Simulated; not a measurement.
## Geometry relaxation, with input and output: Ti

The run: geometry relaxation of Ti (P6₃/mmc, 2 atoms in the cell). Method and program: DFT, PBE, PAW with the program's default frozen-core files, scalar-relativistic, no spin polarisation.

The structure was built on a prototype by a generator; it need not be a known phase. It belongs to a series of runs on one base structure; here: bulk cell relaxed. Figures and captions count atoms from 1; the log counts them from 0 in places.

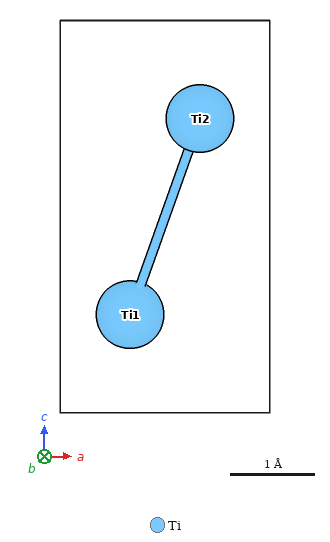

The input geometry (ball-and-stick view of the cell of the calculation, along the b axis; atoms are numbered from 1 in the order of the input).

**Key numbers**

```tsv
quantity	value
outcome	converged
space group (tolerance 0.01 Å)	P6₃/mmc (194)
electrons treated	24
free energy	−4999.3423 eV
Fermi energy	13.360 eV
pressure	−0.01 GPa
final volume	34.79 Å³
largest force (length of the vector) at the end	under 0.001 eV/Å
final cell	a = 2.940 Å, b = 2.940 Å, c = 4.648 Å, α = 90.00°, β = 90.00°, γ = 120.00°
hardware	2 threads of Intel Xeon (Sapphire Rapids), 64 GiB of memory available, shared host
wall time	5.7 s (CPU time 10 s)
peak memory	0.43 GiB
```

**Input**
```yaml
crystal:
  lattice:
    - [2.9162152113, 0.0, 0.0]
    - [-1.4581076057, 2.5255164559, 0.0]
    - [0.0, 0.0, 4.7242686424]
  atoms:
    - { symbol: Ti, position: [0.3333333333, 0.6666666667, 0.25] }
    - { symbol: Ti, position: [0.6666666667, 0.3333333333, 0.75] }
kpoints:
  mp_grid: { grid: [17, 17, 9] }
scf:
  occupations: { method: fermi_dirac, width: 0.05 }
hamiltonian:
  xc: pbe
  pseudopotentials: { kind: paw }
output:
  forces: true
  stress: true
  write_density: true
  write_potential: true
  elf: true
  volumetric_format: npy
relax:
  f_tol: 0.005
  max_steps: 40
  cell: {}
```

Run as:
```bash
dft run input.yaml --threads 2 --pin off --max-ram 4096MiB --backend cpu --events-out ev --progress --plain --runs-dir out
```

**Log**
```
Engine: dft, x86_64-unknown-linux-gnu
Pseudopotentials: kind: paw
Pseudopotential: Ti, paw, valence charge 12, recommended cutoff 420 eV (normal), Ti.paw
Functional definition: PBE
  parameter kappa = 0.804
  parameter beta = 0.06672455060314922
  exchange = pbe_x(kappa = kappa, mu = beta*pi^2/3)
  correlation = pbe_c(beta = beta)
Crystal: 2 atoms, lattice volume = 34.794 Å³
Basis set: ecut = 420 eV, 687 PW (Γ), exchange–correlation on 40×40×64 points (8 copies of the dense FFT grid, shifted against one another)
Bands: 16, of which v1, the nominal top of the filled ones, is band 12 counted from 1 (11 counted from 0)
Symmetry: 24 space group operations
Space group: P63/mmc (ITA 194), of the structure as read, at distance tolerance 3.3e-5 Å
k-points: 165 of 2601
Non-local potential: Ti, projectors of the file, l = 0: 3, l = 1: 2, l = 2: 3, l = 3: 1
PAW form: soft (Blöchl's): semilocal exchange-correlation on the pseudo side does not see the compensation charge
PAW one-centre angular grid: Ti, 590 points (default); XC on 64 Gauss nodes
Initial density: superposition of atomic densities (neutral atoms: chi_scale 0, normalization atom), corrected by the library's trained network
Initial wavefunctions: pseudopotential atomic-orbital guess
Functional: x = pbe(κ = 0.804, μ = 0.2195149727645171), c = pbe(β = 0.06672455060314922)
SCF iter   1: F=—  HF=-4999.338021 eV  |F-HF|=—  |Δ(HF+E_count)|=         —  Δρ=4.46e-3  dr2=2.99e-3  ethr=1.77e-3  ⟨swp⟩=4.1  Hψ=10728  notcnv=0
preconditioner: auto → none  [metal: Δε(μ)=0.015 eV  Ē_g=2.826 eV  σ=0.050 eV  W_gap=0.07  n_scr=8 (ndim 8)  ℏωp=17.8 eV  f_vac=0.000  D(μ)=2.00/eV (n_scr^D=22)  sad-step TF]
SCF iter   2: F=—  HF=-4999.337459 eV  |F-HF|=—  |Δ(HF+E_count)|=   5.61e-4  Δρ=2.32e-3  dr2=8.70e-4  ethr=1.25e-5  ⟨swp⟩=1.0  Hψ=3968  notcnv=0
SCF iter   3: F=—  HF=-4999.337692 eV  |F-HF|=—  |Δ(HF+E_count)|=   2.33e-4  Δρ=2.88e-4  dr2=1.23e-5  ethr=3.63e-6  ⟨swp⟩=2.3  Hψ=3694  notcnv=0
SCF iter   4: F=—  HF=-4999.337744 eV  |F-HF|=—  |Δ(HF+E_count)|=   5.28e-5  Δρ=9.04e-5  dr2=2.46e-6  ethr=5.12e-8  ⟨swp⟩=2.2  Hψ=4410  notcnv=0
iter 5 did not close the SCF: its close was put off for the readings that it lacked (scf_convergence_deferred on its scf_iter line)
SCF iter   5: F=-4999.337744 eV  HF=-4999.337744 eV  |F-HF|=2.42e-9  |Δ(HF+E_count)|=   7.31e-7  Δρ=8.52e-6  dr2=1.51e-8  ethr=1.03e-8  ⟨swp⟩=2.9  Hψ=5057  notcnv=0
SCF iter   6: F=-4999.337744 eV  HF=-4999.337744 eV  |F-HF|=1.09e-11  |Δ(HF+E_count)|=   5.92e-9  Δρ=6.78e-7  dr2=9.05e-11  ethr=6.30e-11  ⟨swp⟩=4.0  Hψ=12535  notcnv=0
SCF 1 converged in 6 iterations: F = -4999.337744 eV  dr2 = 9.05e-11
  greatest PAW one-centre occupation: 0.999 electrons in one spin orbital (limit 2), on the Ti atom at site 1 (counted from 0), in its partial waves of l = 0
relax step   1: F+E_penalty+E_count = -4999.33774376 eV  Δ(F+E_penalty+E_count) = +0.000e0 eV  max|allowed force component| = 1.110e-16 eV/Å  Δτ_max = 0.0000 Å  P = -0.025 GPa  Ω = 34.794 Å³  (6 SCF iters, dr2 threshold 1.00e-7 eV, accepted)
Crystal: 2 atoms, lattice volume = 34.791 Å³
Initial density: handed on by an earlier stage of this run
Initial wavefunctions: those handed on with the density
iter 1 solved again at ethr=4.44e-7 eV; its pass at ethr=3.10e-3 eV (dr2=1.06e-4 eV) is discarded
SCF iter   1: F=—  HF=-4999.342331 eV  |F-HF|=—  |Δ(HF+E_count)|=         —  Δρ=9.02e-4  dr2=1.14e-4  ethr=4.44e-7  ⟨swp⟩=2.2  Hψ=19967  notcnv=0
preconditioner: auto → none  [metal: Δε(μ)=0.004 eV  Ē_g=2.823 eV  σ=0.050 eV  W_gap=0.02  n_scr=8 (ndim 8)  ℏωp=17.8 eV  f_vac=0.000  D(μ)=1.96/eV (n_scr^D=22)]
SCF iter   2: F=—  HF=-4999.342344 eV  |F-HF|=—  |Δ(HF+E_count)|=   1.33e-5  Δρ=4.38e-4  dr2=1.81e-5  ethr=4.44e-7  ⟨swp⟩=1.0  Hψ=2640  notcnv=0
SCF iter   3: F=—  HF=-4999.342353 eV  |F-HF|=—  |Δ(HF+E_count)|=   8.51e-6  Δρ=5.46e-5  dr2=2.21e-7  ethr=7.52e-8  ⟨swp⟩=2.1  Hψ=3095  notcnv=0
iter 4 did not close the SCF: its close was put off for the readings that it lacked (scf_convergence_deferred on its scf_iter line)
SCF iter   4: F=-4999.342353 eV  HF=-4999.342353 eV  |F-HF|=1.74e-9  |Δ(HF+E_count)|=   2.80e-7  Δρ=8.44e-6  dr2=1.02e-8  ethr=9.21e-10  ⟨swp⟩=3.0  Hψ=4969  notcnv=0
iter 5 did not close the SCF: its close was put off for the readings that it lacked (scf_convergence_deferred on its scf_iter line)
SCF iter   5: F=-4999.342353 eV  HF=-4999.342353 eV  |F-HF|=1.21e-9  |Δ(HF+E_count)|=   5.01e-9  Δρ=2.25e-6  dr2=1.46e-9  ethr=4.23e-11  ⟨swp⟩=2.0  Hψ=4257  notcnv=0
SCF iter   6: F=-4999.342353 eV  HF=-4999.342353 eV  |F-HF|=1.82e-12  |Δ(HF+E_count)|=  4.11e-10  Δρ=1.83e-7  dr2=6.32e-12  ethr=6.06e-12  ⟨swp⟩=3.4  Hψ=12539  notcnv=0
SCF 2 converged in 6 iterations: F = -4999.342353 eV  dr2 = 6.32e-12
relax step   2: F+E_penalty+E_count = -4999.34235315 eV  Δ(F+E_penalty+E_count) = -4.609e-3 eV  max|allowed force component| = 7.401e-17 eV/Å  Δτ_max = 0.0000 Å  P = -0.010 GPa  Ω = 34.791 Å³  energy of the carried Pulay correction = +3.240e-6 eV  (6 SCF iters, dr2 threshold 2.00e-7 eV, accepted)
Initial wavefunctions: pseudopotential atomic-orbital guess (no wavefunctions were taken with the density)
iter 1 solved again at ethr=9.36e-10 eV; its pass at ethr=3.10e-3 eV (dr2=2.25e-7 eV) is discarded
SCF iter   1: F=—  HF=-4999.342333 eV  |F-HF|=—  |Δ(HF+E_count)|=         —  Δρ=8.62e-5  dr2=6.53e-8  ethr=9.36e-10  ⟨swp⟩=3.0  Hψ=18715  notcnv=0
preconditioner: auto → none  [metal: Δε(μ)=0.006 eV  Ē_g=2.823 eV  σ=0.050 eV  W_gap=0.03  n_scr=8 (ndim 8)  ℏωp=17.8 eV  f_vac=0.000  D(μ)=1.96/eV (n_scr^D=22)]
SCF iter   2: F=—  HF=-4999.342343 eV  |F-HF|=—  |Δ(HF+E_count)|=   9.87e-6  Δρ=4.30e-5  dr2=1.58e-8  ethr=2.72e-10  ⟨swp⟩=1.1  Hψ=2747  notcnv=0
SCF iter   3: F=—  HF=-4999.342345 eV  |F-HF|=—  |Δ(HF+E_count)|=   1.57e-6  Δρ=1.17e-6  dr2=2.28e-10  ethr=6.59e-11  ⟨swp⟩=1.1  Hψ=2683  notcnv=0
iter 4 did not close the SCF: its close was put off for the readings that it lacked (scf_convergence_deferred on its scf_iter line)
SCF iter   4: F=-4999.342345 eV  HF=-4999.342345 eV  |F-HF|=4.00e-11  |Δ(HF+E_count)|=  3.75e-10  Δρ=3.63e-7  dr2=9.92e-12  ethr=1.00e-12  ⟨swp⟩=2.7  Hψ=4779  notcnv=0
iter 5 did not close the SCF: its close was put off for the readings that it lacked (scf_convergence_deferred on its scf_iter line)
SCF iter   5: F=-4999.342345 eV  HF=-4999.342345 eV  |F-HF|=1.82e-12  |Δ(HF+E_count)|=  4.27e-11  Δρ=6.67e-8  dr2=8.92e-13  ethr=1.00e-12  ⟨swp⟩=1.0  Hψ=2640  notcnv=0
iter 6 did not close the SCF: its close was put off for the readings that it lacked (scf_convergence_deferred on its scf_iter line)
SCF iter   6: F=-4999.342345 eV  HF=-4999.342345 eV  |F-HF|=1.82e-12  |Δ(HF+E_count)|=  9.09e-13  Δρ=1.62e-8  dr2=2.85e-14  ethr=1.00e-12  ⟨swp⟩=1.0  Hψ=2640  notcnv=0
iter 7 did not close the SCF: its close was put off for the readings that it lacked (scf_convergence_deferred on its scf_iter line)
SCF iter   7: F=-4999.342345 eV  HF=-4999.342345 eV  |F-HF|=0.00e0  |Δ(HF+E_count)|=    0.00e0  Δρ=1.80e-9  dr2=3.71e-16  ethr=1.00e-12  ⟨swp⟩=1.0  Hψ=2640  notcnv=0
SCF iter   8: F=-4999.342345 eV  HF=-4999.342345 eV  |F-HF|=0.00e0  |Δ(HF+E_count)|=    0.00e0  Δρ=1.64e-10  dr2=3.60e-18  ethr=1.00e-12  ⟨swp⟩=1.6  Hψ=6277  notcnv=0
SCF 3 converged in 8 iterations: F = -4999.342345 eV  dr2 = 3.60e-18
relax step   3: F+E_penalty+E_count = -4999.34234468 eV  Δ(F+E_penalty+E_count) = +8.465e-6 eV  max|allowed force component| = 1.665e-16 eV/Å  Δτ_max = 0.0000 Å  P = -0.009 GPa  Ω = 34.791 Å³  stress off target by 1.70e-2 GPa  SCF on the basis re-selected at this cell (its energy is not comparable with the rows above)  (8 SCF iters)
```

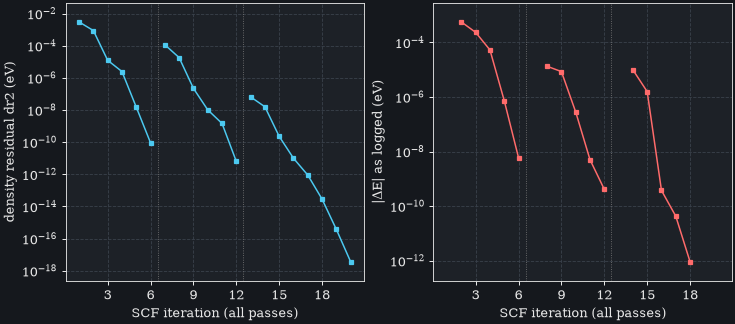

Convergence of the self-consistent field: density residual dr2 and size of the energy change against the SCF iteration. The dotted lines part the SCF passes of the relaxation: geometry steps, rejected trials and re-solves on a re-selected basis. The passes take 6, 6 and 8 iterations.

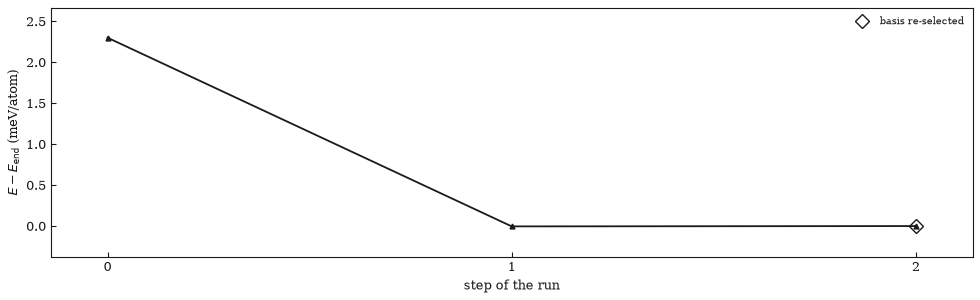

Progress of the relaxation, step by step (the first geometry is step 0 here and step 1 in the log).

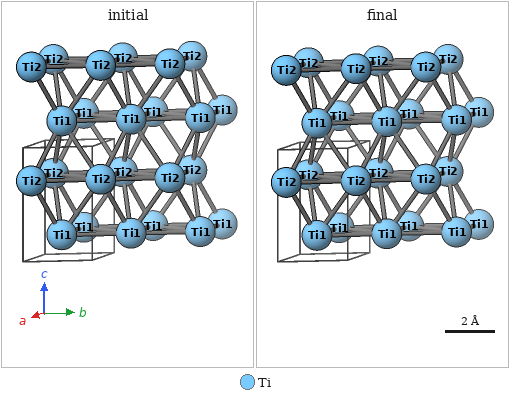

Before (left) and after (right) the relaxation, at one scale (ball-and-stick view of the cell of the calculation, repeated 2 × 3 × 2, seen slightly off an axis). No atom moves by more than 0.005 Å relative to the cell. The drawn cell changes at constant volume: a = b 2.916 → 2.940 Å (+0.8 %), c 4.724 → 4.648 Å (−1.6 %). Among the contacts that change: Ti1–Ti1 2.916 → 2.940 Å, Ti1–Ti2 2.901 → 2.878 Å. The space group stays P6_3/mmc (No. 194). After 1 geometry step the energy has fallen by 2.3 meV per atom. All forces vanish by symmetry, so only the cell relaxes. The pressure goes from −0.02 to −0.01 GPa. A last SCF at the same geometry on a re-selected plane-wave basis shifts the energy by +0.0 meV per atom. (Atoms are counted from 1 in the order of the input.)

```
basis re-selected at this cell: Δ(F+E_penalty+E_count) = +8.465e-6 eV, ΔP = +0.001 GPa vs the last step (what re-selecting the basis moved, of the pressure what is left beyond the Pulay correction that the steps carried, after the strain that the cell walked since its last selection, with what the two solves' SCF thresholds leave and, on support functions, any second-order correction that the steps lacked; it is no measure of the basis error at this ecutwfc). This SCF's stress stands 1.70e-2 GPa from its target on what of the cell is left free (relax.cell.stress_tol is 5.00e-2 GPa) and its largest allowed force component is 1.67e-16 eV/Å (relax.f_tol is 5.00e-3 eV/Å): within both
SCF converged after 8 iterations
Free energy (F): -4999.342345 eV
Harris-Foulkes:  -4999.342345 eV  (|F-HF|=0.00e0)
Internal energy: -4999.325506 eV  (E = F + TS)
E sigma→0 (E₀):  -4999.333925 eV
Entropy (-TS):   -0.016839 eV (-8.419 meV/atom)
Fermi energy:    13.360413 eV
--- Per-component energies (eV) ---
  E_band       = -315.546840
  E_kinetic    = 544.638599
  E_local      = -1627.366892  (includes V_loc(G=0)·N_el)
  E_nonlocal   = 16.055363
  E_hartree    = 668.315705
  E_xc         = -194.918862
  E_vxc        = -243.851311  (∫ρ·V_xc dr)
  E_paw        = -2095.097743  (= ΣΔE_a)
  E_vpaw       = -341.654240  (= ΣTr[D̂ρ^β])
  E_aug_tail   = 0.000232  (compensation charges beyond the density's cutoff)
  E_ewald      = -2310.951908
  E_smearing   = -0.016839  (= −TS)
  E_closure    = 0.000000  (closes the sum)
  Σ components = -4999.342345   (vs F -4999.342345, Δ=0.00e0)
--- Forces (eV/Å), atoms counted from 1 ---
  atom   1  Ti    -0.00000000    -0.00000000     0.00000000
  atom   2  Ti     0.00000000     0.00000000     0.00000000
  max |Σ_I F_I| component: 7.40e-17 eV/Å
--- Stress (GPa, compression-positive) ---
       -0.016997      -0.000000       0.000000
        0.000000      -0.016997       0.000000
        0.000000       0.000000       0.008453
  P = ⅓ Tr σ = -0.0085 GPa (-0.085 kbar)
--- Band table (eV; the first three rows and the last of 165) ---
  k-point 0: bands = ["-43.4605", "-43.3222", "-20.0656", "-19.4248", "-19.4248", "-19.3546", "-19.3230", "-19.3230", "7.1751", "10.6785", "14.1314", "14.1314", "14.1315", "14.2589", "14.6333", "14.6333"]
  k-point 1: bands = ["-43.4563", "-43.3265", "-20.0449", "-19.4217", "-19.4217", "-19.3770", "-19.3261", "-19.3261", "7.2796", "10.6262", "13.9520", "14.0793", "14.0793", "14.2007", "14.5753", "14.5753"]
  k-point 2: bands = ["-43.4445", "-43.3386", "-19.9853", "-19.4410", "-19.4129", "-19.4129", "-19.3350", "-19.3350", "7.5859", "10.4243", "13.5942", "13.9950", "13.9950", "14.0372", "14.4292", "14.4292"]
  k-point 164: bands = ["-43.3125", "-43.3109", "-19.8821", "-19.8765", "-19.7051", "-19.6660", "-19.4560", "-19.4500", "11.9060", "11.9943", "12.4173", "12.4282", "13.1455", "13.1506", "14.9355", "15.1862"]
--- Relaxed structure (2 steps of the walk, 2 accepted, 1 SCFs on fresh bases) ---
  F+E_penalty+E_count = -4999.34234468 eV   max|allowed force component| = 1.665e-16 eV/Å   (the final SCF, on the basis selected at the relaxed cell)
  cell:  # Å, volume = 34.7907 Å³
    - [2.939947239212446, 2.910255570296456e-11, 0.0]
    - [-1.4699736196314264, 2.546068994929353, 0.0]
    - [0.0, 0.0, 4.647869519314793]
  atoms:
    - { symbol: Ti, position: [0.33333333333333326, 0.6666666666666665, 0.24999999999999997] }
    - { symbol: Ti, position: [0.6666666666666666, 0.3333333333333332, 0.7499999999999999] }
```

**File rho_z.tsv**
```
# z_ang	rho[e/angstrom^3]
# format = dft-planar-average/11
# lattice	2.939947239	0.000000000	0.000000000
# lattice	-1.469973620	2.546068995	0.000000000
# lattice	0.000000000	0.000000000	4.647869519
# sites	2
# site	22	-0.000000000	1.697379330	1.161967380
# site	22	1.469973620	0.848689665	3.485902139
0.000000	1.926379e-1
0.145246	2.005948e-1
0.290492	2.313947e-1
0.435738	3.191259e-1
0.580984	5.144281e-1
0.726230	8.218989e-1
0.871476	1.162019e0
1.016721	1.417736e0
1.161967	1.510390e0
1.307213	1.417736e0
1.452459	1.162019e0
1.597705	8.218989e-1
1.742951	5.144281e-1
1.888197	3.191259e-1
2.033443	2.313947e-1
2.178689	2.005948e-1
2.323935	1.926379e-1
2.469181	2.005948e-1
2.614427	2.313947e-1
2.759673	3.191259e-1
2.904918	5.144281e-1
3.050164	8.218989e-1
3.195410	1.162019e0
3.340656	1.417736e0
3.485902	1.510390e0
3.631148	1.417736e0
3.776394	1.162019e0
3.921640	8.218989e-1
4.066886	5.144281e-1
4.212132	3.191259e-1
4.357378	2.313947e-1
4.502624	2.005948e-1
```

**Trajectory as extended XYZ (Å, eV, eV/Å), 3 frames, from step=1 to step=3**
```
2
Lattice="2.9162 0.0000 0.0000 -1.4581 2.5255 0.0000 0.0000 0.0000 4.7243" Properties=species:S:1:pos:R:3:forces:R:3 step=1 energy=-4999.33774 pressure_GPa=-0.02
Ti    0.0000    1.6837    1.1811    0.0000   0.0000   0.0000
Ti    1.4581    0.8418    3.5432    0.0000   0.0000   0.0000
2
Lattice="2.9399 0.0000 0.0000 -1.4700 2.5461 0.0000 0.0000 0.0000 4.6479" Properties=species:S:1:pos:R:3:forces:R:3 step=2 energy=-4999.34235 pressure_GPa=-0.01
Ti    0.0000    1.6974    1.1620    0.0000   0.0000   0.0000
Ti    1.4700    0.8487    3.4859    0.0000   0.0000   0.0000
2
Lattice="2.9399 0.0000 0.0000 -1.4700 2.5461 0.0000 0.0000 0.0000 4.6479" Properties=species:S:1:pos:R:3:forces:R:3 step=3 energy=-4999.34235 pressure_GPa=-0.01
Ti    0.0000    1.6974    1.1620    0.0000   0.0000   0.0000
Ti    1.4700    0.8487    3.4859    0.0000   0.0000   0.0000
```

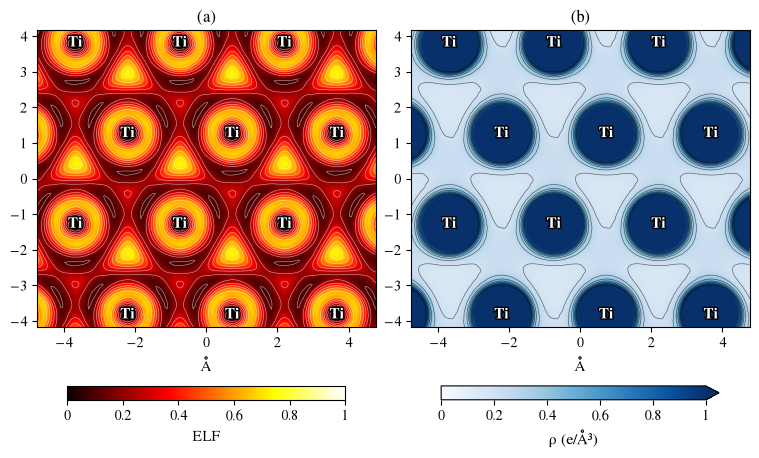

(a) electron localisation function; (b) valence charge density (pseudo) on the (001) plane of the conventional cell. Atoms in the plane: Ti. Ti–Ti (2.94 Å): ρ at the midpoint is about 0.19 e/Å³; the ELF is about 0.25 at the midpoint (no shared electron pair). Away from the nuclei the density in this plane falls to 0.15 e/Å³ at its lowest. The strong features right at Ti lie inside the PAW spheres (semicore, d or f shells) and say nothing about bonding. Core electrons are frozen (PAW), so the fields are smoothed inside the atomic spheres.

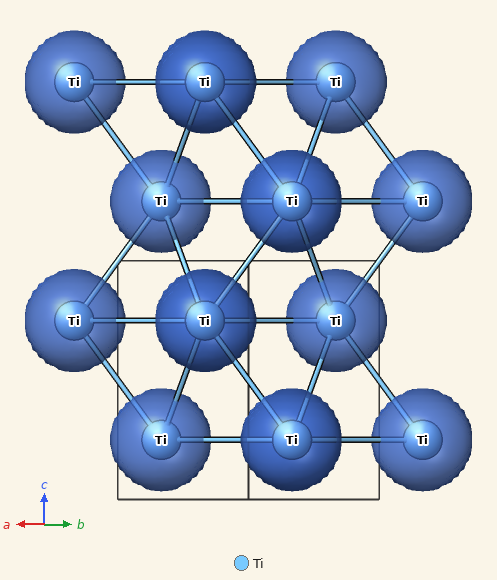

Isosurface of the valence charge density (pseudo) at 0.4 e/Å³ (blue), seen along [110]. Sticks mark near contacts. The outline is the cell set on symmetry axes. At this value the density breaks into separate islands; it holds about 75 % of the electrons treated as valence (semicore included). It is pinched off along the Ti–Ti (2.88 Å) and Ti–Ti (2.94 Å) contacts. On the grid the lowest density along these lines, outside the cores, is 0.19 e/Å³ (Ti–Ti, 2.88 Å) and 0.19 e/Å³ (Ti–Ti, 2.94 Å).

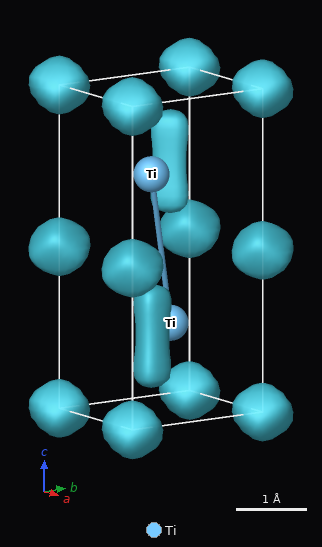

Isosurface of the ELF at 0.65 (cyan), seen slightly off an axis. Core shells and regions of very low density are left out. Sticks mark near contacts. The outline is the cell set on symmetry axes. Along the contacts the grid gives the following. Ti–Ti (2.88 Å): the ELF is about 0.20 at the midpoint (no shared electron pair). Ti–Ti (2.94 Å): the ELF is about 0.25 at the midpoint; no localised pair between them.
